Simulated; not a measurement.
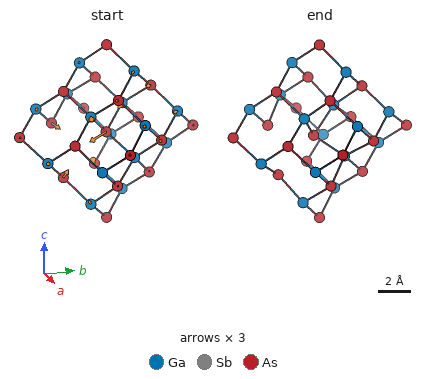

The structure of a defect cell of composition Ga30SbAs32 (cell charge +1) before (left) and after (right) a relaxation, at one scale. The orange arrows give the displacements, magnified 3 times.

Style: ball-and-stick. Shown: the atoms within 5.8 Å of the atom that moves most (axes of the cell of the calculation (origin shifted)), slightly off an axis.

These are results of DFT, PBEsol, PAW, plane waves, not measurements. (plane-wave cutoff 420 eV; k-point mesh 1 × 1 × 1; mesh shifted by (0.25, 0.25, 0.25); no spin polarisation; atoms relaxed in a fixed cell; force threshold 0.03 eV/Å; at most 80 steps)

### What changed between the two?

The atom that moves furthest is an As atom (0.52 Å along [−1 −1 −1]). By element the largest moves are As 0.52 Å, Ga 0.22 Å, Sb 0.06 Å. The cell doesn't change. Some distances before and after: As–Ga 2.412 → 2.477 Å, As–Ga 2.387 → 2.436 Å, As–Ga 2.500 → 2.453 Å, As–Ga 2.480 → 2.437 Å. Bond angles that change, for instance: As–Ga–As 109.3° → 124.0°, As–Ga–As 109.7° → 124.1°, Ga–As–Ga 110.4° → 97.1°. The energy falls by 2.134 eV per cell of the calculation in 4 geometry steps. The largest force component goes from 1.7 to 0.012 eV/Å. The run took 6.8 s on 1 × NVIDIA GB200 with 8 threads of Arm Neoverse-V2, peak memory 2.1 GiB.

Limits of the set-up: the cell is charged, on a uniform background, and energies carry no finite-size correction.
